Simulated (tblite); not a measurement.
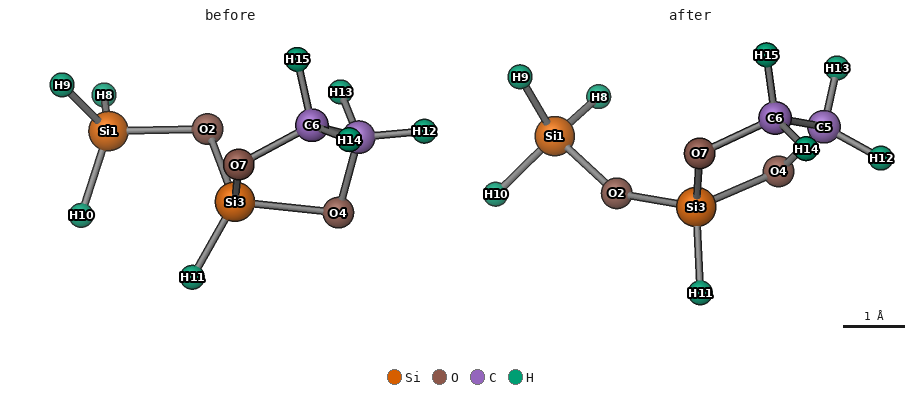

The structure of C2H8O3Si2 before (left) and after (right) a relaxation, at one scale.

Style: ball-and-stick. Shown at a tilt.

Level of theory: tblite, GFN2-xTB geometry optimisation, gas phase. 

What changed between the two?

Answer. O2 moves most after the best rigid fit: 1.39 Å. Largest moves by element: O 1.39 Å, H 1.00 Å, Si 0.25 Å, C 0.21 Å. Near-neighbour distances that change, for instance: Si3–O4 1.735 → 1.634 Å, Si1–O2 1.711 → 1.627 Å, Si3–O7 1.718 → 1.634 Å, C5–C6 1.472 → 1.551 Å. Among the angles between lasting bonds that change: Si1–O2–Si3 115.0° → 152.0°, Si3–O4–C5 96.1° → 112.1°, O2–Si3–H11 116.4° → 105.7°. Among other motions, torsion angles change about O2–Si3 by about 155°, Si1–O2 by about 150°, Si3–O4 by about 60°. The energy falls by 1.214 eV in 79 geometry steps. Cost: 0.35 s on 1 thread of AMD EPYC 9B45, with other jobs on the host.
